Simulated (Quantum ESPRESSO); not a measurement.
# YSb: infrared lines

YSb (space group F4̄3m, No. 216), a = 6.950 Å. Zone-centre modes computed with PBE in Quantum ESPRESSO (a plane-wave cutoff of 612 eV and 6 × 6 × 6 k-points), at the computed lattice constants. Each line is drawn with a width of 6 cm⁻¹, chosen for the plot; the lines are those of transverse modes, and the longitudinal ones of polar modes lie higher.

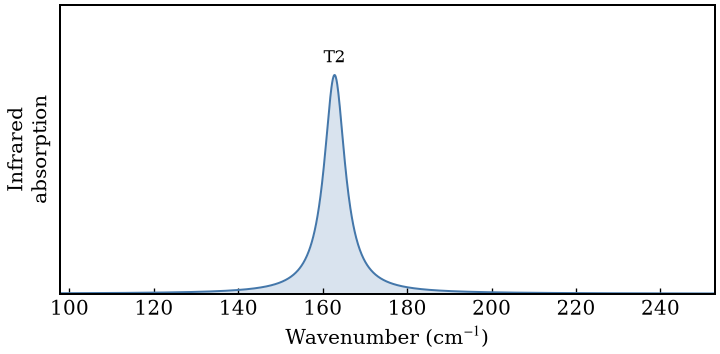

With two atoms in the primitive cell there are 3 optical modes. The two transverse ones lie at 162.8 cm⁻¹; the longitudinal one is lifted by its electric field.

This is a hypothetical crystal: its structure was drawn up for calculations, not measured.

Wall times in the study that this comes from, which may hold more runs than are used here (PBE, YSb, 2 atoms, k-mesh 6×6×6, cutoff 45 Ry), on shared hosts:

| program | run | hardware | wall time |
| --- | --- | --- | --- |
| Quantum ESPRESSO's pw.x | SCF | 4 MPI ranks of AMD EPYC 9R45 (Zen 5) | 7.1 s |
| Quantum ESPRESSO's ph.x | phonons by linear response | 4 MPI ranks of AMD EPYC 9R45 (Zen 5) | 54 s |
| Quantum ESPRESSO's dynmat.x | zone-centre modes, IR and Raman | 1 thread of AMD EPYC 9R45 (Zen 5) | 0.66 s |

Each time is that of one step. Some steps read the files of earlier runs, which need not all be listed here.

[This study's Quantum ESPRESSO runs used version 7.5.]
